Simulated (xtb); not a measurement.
SiH₂SF₂: polarizability calculation

The run: polarizability calculation of SiH₂SF₂, SMILES F[SiH](F)S. Method and program: PTB (xtb 6.7.1 later snapshot).

The geometry comes from this level: PBE0-D4/def2-TZVP.

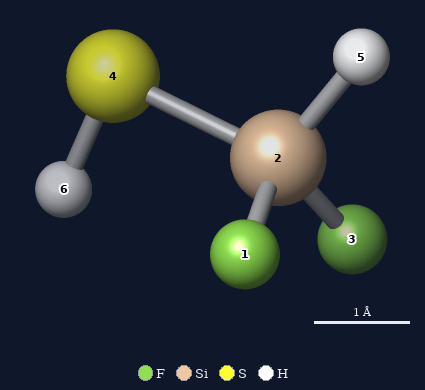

**Figure 1.** The structure as given in the input (ball-and-stick view, seen at a tilt; atoms are numbered from 1 in the order of the input).

## Input (mol.xyz)
```
6
start
F     -0.39010    -1.50370     0.70360
Si     0.41330    -0.30890     0.04110
F      0.49150    -0.66320    -1.50170
S     -0.55510     1.53260     0.35580
H      1.76910    -0.24940     0.60580
H     -1.68650     1.12870    -0.25070
```

Run on 1 thread of Arm Neoverse V1, 24 GiB of memory available, shared host.

Command:
```bash
xtb --alpha --ptb --parallel 1 -- mol.xyz > out.txt
```

## What the program printed
```
* xtb version 6.7.1
   ID    Z sym.   atoms
    1    9 F      1, 3
    2   14 Si     2
    3   16 S      4
    4    1 H      5, 6

           -------------------------------------------------
          |                Calculation Setup                |
           -------------------------------------------------

          program call               : xtb --alpha --ptb --parallel 1 -- mol.xyz
          coordinate file            : mol.xyz
          omp threads                :                     1

           -------------------------------------------------
          |                      P T B                      |
           -------------------------------------------------

                              @@@ @

          ...................................................
          :                      SETUP                      :
          :.................................................:
          :  # atomic orbitals                  62          :
          :  # shells                           26          :
          :  # electrons                        26          :
          :  # open shells                       0          :
          :  max. iterations                     2          :
          :  Hamiltonian                       PTB          :
          :  PC potential                    false          :
          :  electronic temp.          300.0000000     K    :
          :  -> integral cutoff          0.2500000E+02      :
          :  verbosity level                     2          :
          ...................................................

          --- Calculation progress: ---
              1st iteration...
              2nd iteration...
          --- Two-step SCF done. ---

           -------------------------------------------------
          |                Property Printout                |
           -------------------------------------------------

    * Orbital Energies and Occupations

         #    Occupation            Energy/Eh            Energy/eV
      -------------------------------------------------------------
         1        2.0000           -1.3642822             -37.1240
         2        2.0000           -1.3124203             -35.7128
         3        2.0000           -0.8484564             -23.0877
         4        2.0000           -0.7904415             -21.5090
         5        2.0000           -0.6398562             -17.4114
         6        2.0000           -0.6369680             -17.3328
         7        2.0000           -0.6125039             -16.6671
         8        2.0000           -0.5719624             -15.5639
         9        2.0000           -0.5521513             -15.0248
        10        2.0000           -0.5109105             -13.9026
        11        2.0000           -0.4481356             -12.1944
        12        2.0000           -0.4123961             -11.2219
        13        2.0000           -0.3659901              -9.9591 (HOMO)
        14                          0.1080220               2.9394 (LUMO)
        15                          0.1653534               4.4995
        16                          0.1873320               5.0976
        17                          0.2426033               6.6016
        18                          0.2678183               7.2877
        19                          0.2997697               8.1571
        20                          0.3249782               8.8431
        21                          0.3694122              10.0522
        22                          0.3908337              10.6351
        23                          0.4758378              12.9482
        24                          0.5563583              15.1393
       ...                                ...                  ...
        62                         73.7568313            2007.0255
      -------------------------------------------------------------
                  HL-Gap            0.4740121 Eh           12.8985 eV
             Fermi-level            0.0000000 Eh            0.0000 eV

    * Atomic partial charges (q)     Shell populations (p)
    ------------------------------------------------------------------------------------
      #  sym   q                     1          2          3          4          5
    ------------------------------------------------------------------------------------
      1  F    -0.32631               1.33048    0.47865    3.96940    1.53381    0.01397
      2  Si    0.76243               0.57619    0.13809    1.40168    0.33484    0.78677
      3  F    -0.32577               1.33040    0.47865    3.96891    1.53385    0.01396
      4  S     0.00435               1.14697    0.42333    3.34488    0.98775    0.09273
      5  H    -0.07775               0.77471    0.24625    0.05678
      6  H    -0.03695               0.65837    0.15763    0.22095
    ------------------------------------------------------------------------------------
      total:   0.00000

Wiberg/Mayer (AO) data.
largest (>0.10) Wiberg bond orders for each atom

 ---------------------------------------------------------------------------
     #   Z sym  total        # sym  WBO       # sym  WBO       # sym  WBO
 ---------------------------------------------------------------------------
     1   9      1.055 --     2      0.973
     2  14      3.871 --     4      0.999     3      0.974     1      0.973
                             5      0.913
     3   9      1.056 --     2      0.974
     4  16      2.135 --     6      1.052     2      0.999
     5   1      1.040 --     2      0.913
     6   1      1.114 --     4      1.052
 ---------------------------------------------------------------------------

Topologies differ in total number of bonds
Writing topology from bond orders to xtbtopo.mol

 --------------------------------------
    Molecular dipole moment (a.u.)
    X        Y        Z
 --------------------------------------
   -0.1233   0.3161   0.0691
 --------------------------------------
    Total dipole moment (a.u. / Debye):
    0.3463   0.8803

 --------------------------------------
    Molecular quadrupole tensor: (a.u.)
         X         Y         Z
    X    4.4574
    Y   -2.7708   -2.3766
    Z    6.5268   -0.7663   -2.0807

 --------------------------------------
    Numerical polarizability tensor: (a.u.)
         X         Y         Z
    X   38.2809   -3.5740    2.4015
    Y   -3.5740   37.6037    1.8976
    Z    2.4015    1.8976   30.5142
 --------------------------------------
    Total isotropic dipole polarizability (a.u. / Å³):
   35.4663   5.2556

------------------------------------------------------------------------
------------------------------------------------------------------------
 total:
 *  cpu-time:     0 d,  0 h,  0 min,  0.021 sec
 * ratio c/w:     0.969 speedup
 SCF:
 *  cpu-time:     0 d,  0 h,  0 min,  0.019 sec
 * ratio c/w:     0.972 speedup
```

## Standard error
```
normal termination of xtb
```

## Summary

```csv
quantity,value
outcome,converged
electrons treated,26
HOMO,−9.96 eV
LUMO,2.94 eV
dipole moment,0.88 D
peak memory,0.072 GiB
```
